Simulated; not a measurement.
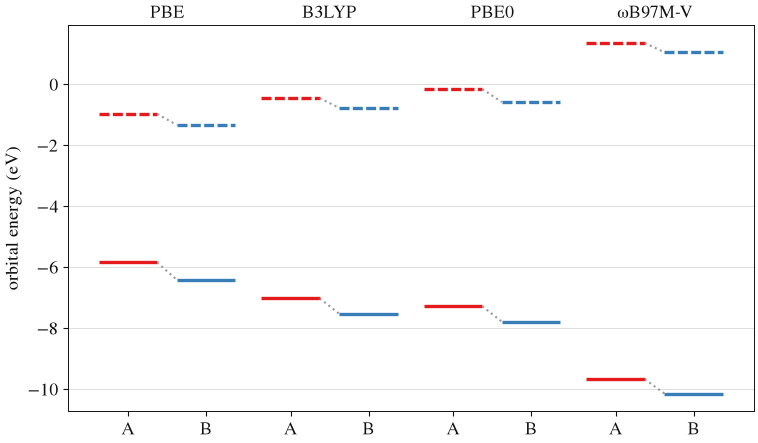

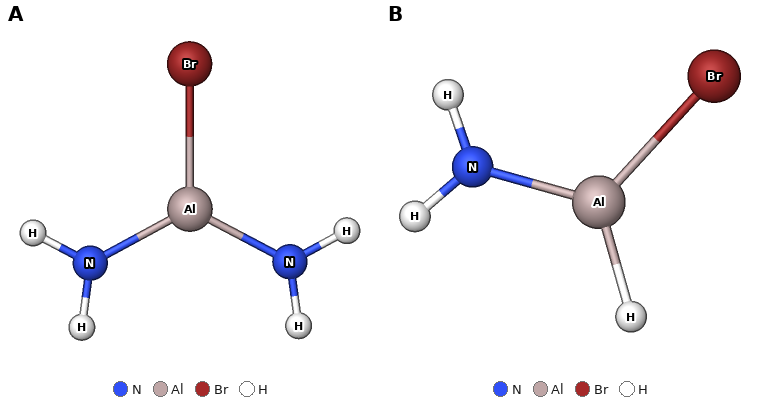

One change: A, AlN₂H₄Br (SMILES [NH2][Al]([NH2])[Br]), becomes B, AlNH₃Br (SMILES [NH2][AlH][Br]). NH₂ on Al is replaced by H. HOMO (solid) and LUMO (dashed) computed in def2-TZVPP at PBE0-D4/def2-TZVP geometries, both minima by their frequencies, gas phase. Empty levels above zero depend strongly on the basis.

### What does the change do to HOMO and LUMO?

PBE: the HOMO falls by 0.56 eV, the LUMO falls by 0.36 eV, and the separation goes from 4.87 to 5.08 eV. B3LYP: the HOMO falls by 0.50 eV, the LUMO falls by 0.32 eV, and the separation goes from 6.57 to 6.75 eV. PBE0: the HOMO falls by 0.50 eV, the LUMO falls by 0.43 eV, and the separation goes from 7.12 to 7.20 eV. ωB97M-V: the HOMO falls by 0.47 eV, the LUMO falls by 0.31 eV, and the separation goes from 11.03 to 11.19 eV.

### Do the functionals agree on the effect?

They agree on the direction for both levels; the HOMO shift lies between −0.56 and −0.47 eV and the LUMO shift between −0.43 and −0.31 eV, while the separations themselves differ by up to 6.2 eV between functionals.
